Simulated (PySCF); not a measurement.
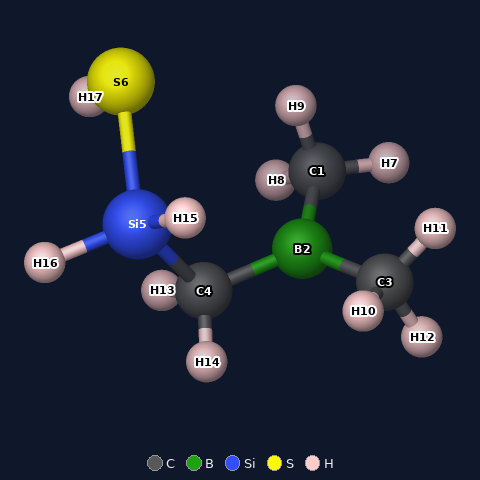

Structure of C₃H₁₁BSSi, SMILES CB(C)C[SiH2]S.

Kohn-Sham orbital energies near the frontier, CAM-B3LYP/def2-SVPD, PySCF 2.14.0, at a GFN2-xTB geometry (no frequency check), isolated molecule; empty levels in grey, levels within 0.03 eV side by side.

Where do the frontier orbitals lie?

Answer. HOMO at −8.57 eV, LUMO at 0.48 eV, 9.06 eV apart.

List the levels with the atoms that carry most of them (a dash for levels above zero or within 0.03 eV of another, where shares mean little).

Answer.
| orbital | energy (eV) | Löwdin shares |
| --- | --- | --- |
| LUMO+1 | 0.85 | – |
| LUMO | 0.48 | – |
| HOMO | −8.57 | S6 72 %, Si5 9 %, H17 6 % |
| HOMO−1 | −10.03 | C4 28 %, B2 20 %, C1 13 % |
| HOMO−2 | −10.11 | C3 20 %, B2 20 %, C1 17 % |

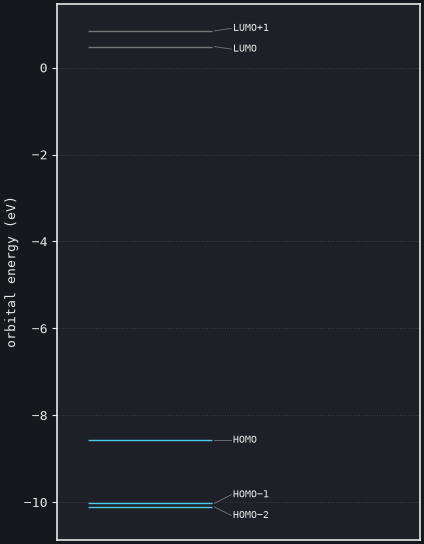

Caveats: the tight-binding geometry is rougher than a DFT one and adds to the error; one conformer of a flexible molecule; empty levels above zero depend strongly on the basis.

Timing: the TDDFT CAM-B3LYP/def2-SVPD run behind this (17 atoms in its input) took 83 s of wall time on one thread of Arm Neoverse N1, with a peak memory of 1 GiB. The host was shared with other jobs, which can slow a run.
